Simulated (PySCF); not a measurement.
# SiNH3 (SMILES [N][SiH3]) at 6 levels

Aim: a comparison of 6 runs (U-r2SCAN/STO-6G, U-wB97X-V/STO-6G, UB2PLYP/STO-6G, UM06-2X/STO-6G, UPBE/STO-6G, UPBE0/STO-6G) of SiNH3. Input form: a Python script.

Program for the calculation: PySCF 2.14.0.

2 further runs of the same task are left out: 2 set aside as unsound or not needed.

## (1) The structure to begin with

SiNH3: 5 atoms, total charge 0, spin state triplet. SMILES: `[N][SiH3]`. The Si2–H5 distance was set to 1.771 Å, away from the relaxed value.

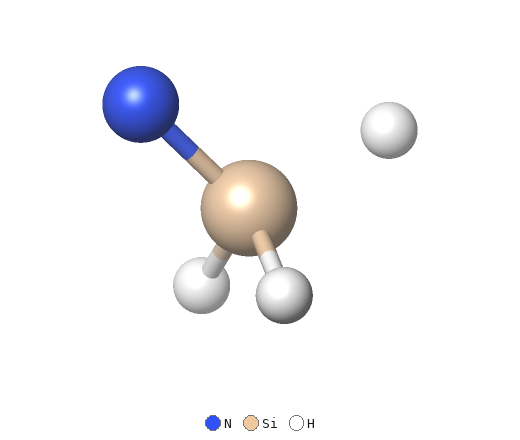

Viewed from a chosen angle; nitrogen blue, silicon light orange, hydrogen white.

## (2) A single-point energy at U-r2SCAN/STO-6G (run 1)

File input.py:

```python
from pyscf import gto, dft

mol = gto.Mole()
mol.atom = [
    ('N', (-1.715823, 0.105059, 0.430256)),
    ('Si', (-0.168953, -0.231611, -0.053074)),
    ('H', (-0.114243, -0.542471, -1.494644)),
    ('H', (0.375907, -1.392251, 0.677956)),
    ('H', (0.906340, 1.144190, 0.242490)),
]
mol.spin = 2
mol.basis = 'sto-6g'
mol.max_memory = 1860
mol.verbose = 3
mol.build()

mf = dft.UKS(mol, xc='r2scan')
mf.grids.level = 5
mf.conv_tol = 1e-10
mf.kernel()
if not mf.converged:
    mf = mf.newton().run(mf.mo_coeff, mf.mo_occ)

e_final = mf.e_tot
print('E = %.10f Eh' % e_final)
```

Started as:

```console
OMP_NUM_THREADS=1 python input.py
```

Log:

```text
WARN: HOMO -0.223060029201114 >= LUMO -0.227222027425773

converged SCF energy = -344.61776683094  <S^2> = 2.0116909  2S+1 = 3.0077838
E = -344.6177668309 Eh
```

It took 3.9 s on 1 thread of AMD EPYC 9R45 (Zen 5), shared host; peak memory 0.21 GiB.

## (3) The energy at U-wB97X-V/STO-6G (run 2)

File job.py:

```python
from pyscf import gto, dft

mol = gto.Mole()
mol.atom = '''
N   -1.715823   0.105059   0.430256
Si  -0.168953  -0.231611  -0.053074
H   -0.114243  -0.542471  -1.494644
H    0.375907  -1.392251   0.677956
H    0.906340   1.144190   0.242490
'''
mol.basis = 'sto-6g'
mol.spin = 2
mol.verbose = 4
mol.max_memory = 1860
mol.build()

mf = dft.UKS(mol)
mf.xc = 'wb97x-v'
mf.conv_tol = 1e-10
mf.nlcgrids.level = 1
mf.grids.level = 5
mf.kernel()
if not mf.converged:
    mf = mf.newton().run(mf.mo_coeff, mf.mo_occ)

e_tot = mf.e_tot
print('E = %.10f Eh' % e_tot)
```

Started as:

```console
OMP_NUM_THREADS=1 python job.py
```

Log:

```text
PySCF version 2.14.0

[... 65 lines left out ...]
WARN: HOMO -0.208546585153347 >= LUMO -0.211054918895583
[... 54 lines left out ...]
converged SCF energy = -344.592368082851  <S^2> = 2.0082525  2S+1 = 3.0054966
E = -344.5923680829 Eh
```

Run time: 19 s. Hardware: 1 thread of AMD EPYC 9R45 (Zen 5), shared host; peak memory 0.2 GiB.

Runs 3 to 5 aren't shown in full; the table further down has their settings and results.

## (4) A single-point energy at UPBE0/STO-6G (run 6)

File start.xyz:

```xyz
5

N     -1.715823     0.105059     0.430256
Si    -0.168953    -0.231611    -0.053074
H     -0.114243    -0.542471    -1.494644
H      0.375907    -1.392251     0.677956
H      0.906340     1.144190     0.242490
```

File job.py:

```python
from pyscf import gto, dft

mol = gto.M(
    atom='start.xyz',
    basis='sto-6g',
    verbose=3,
    spin=2,
    max_memory=1860,
)

calc0 = dft.UKS(mol, xc='pbe0')
calc0.grids.level = 5
calc0.conv_tol = 1e-10
calc0.kernel()
if not calc0.converged:
    calc0 = calc0.newton().run(calc0.mo_coeff, calc0.mo_occ)

etot = calc0.e_tot
print(f'total energy: {etot:.8f} hartree')
```

Started as:

```console
OMP_NUM_THREADS=1 python job.py
```

Log:

```text
WARN: HOMO -0.215974989165366 >= LUMO -0.220143050176307

converged SCF energy = -344.472760559189  <S^2> = 2.0085895  2S+1 = 3.0057209
total energy: -344.47276056 hartree
```

It took 2.7 s on 1 thread of AMD EPYC 9R45 (Zen 5), shared host; peak memory 0.2 GiB.

## (5) The series

| run | level | nlc grid | frozen core orbitals | energy (Eh) | dipole moment (D) | HOMO energy (eV) | LUMO energy (eV) | wall time |
| --- | --- | --- | --- | --- | --- | --- | --- | --- |
| 1 | U-r2SCAN/STO-6G | – | – | -344.617767 | 1.31 | -4.12 | -0.27 | 3.9 s |
| 2 | U-wB97X-V/STO-6G | 1 | – | -344.592368 | 1.24 | -7.89 | 3.23 | 19 s |
| 3 | UB2PLYP/STO-6G | – | 6 | -344.424537 | 1.26 | -6.78 | 3.20 | 3 s |
| 4 | UM06-2X/STO-6G | – | – | -344.585489 | 1.21 | -6.78 | 2.24 | 4.2 s |
| 5 | UPBE/STO-6G | – | – | -344.421118 | 1.32 | -3.82 | -0.85 | 2.9 s |
| 6 | UPBE0/STO-6G | – | – | -344.472761 | 1.31 | -5.42 | 0.88 | 2.7 s |

## (6) What came out

| quantity | value |
| --- | --- |
| run 6: total energy | -344.47276 Eh |
| run 6: dipole moment | 1.31 D |
| run 6: HOMO energy (highest over α and β) | -5.42 eV |
| run 6: LUMO energy (lowest over α and β) | 0.88 eV |
| run 6: ⟨S²⟩ | 2.009 |

The dipole moment (its size) runs from 1.21 D (UM06-2X/STO-6G) to 1.32 D (UPBE/STO-6G). Totals of different functionals can't be ranked against each other. In runs 1, 2, 3, 4, 5, 6 the basis is minimal, so the values are rough. All runs together took 36 s, the longest 19 s.
